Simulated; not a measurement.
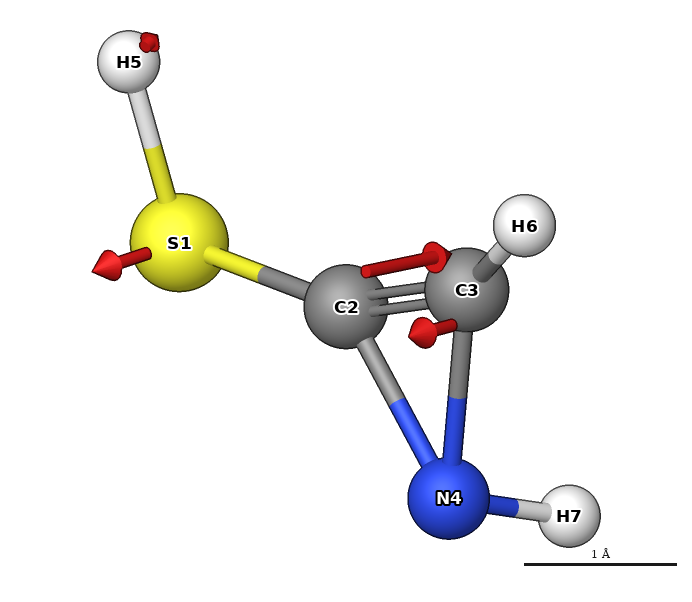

Arrows show the forces on the atoms, 3 Å of arrow for 1 eV/Å; forces under a tenth of the largest aren't drawn. Level of theory: PBE0-D4/def2-TZVP.

**On which atom is the force largest, and how large is it?**

On C2: 0.29 eV/Å.

List the force components in the frame of the picture (x right, y up, z towards the viewer), in eV/Å.

```csv
atom,Fx,Fy,Fz
S1,−0.12,−0.04,0.11
C2,0.19,0.04,−0.21
C3,−0.10,−0.03,0.13
N4,0.00,0.00,0.00
H5,0.03,0.03,−0.04
H6,0.00,0.00,0.00
H7,0.00,0.00,0.00
```

Cost: the run behind this (7 atoms in its input) took 25 s of wall time on 2 threads (processor not recorded). The program was a development build.
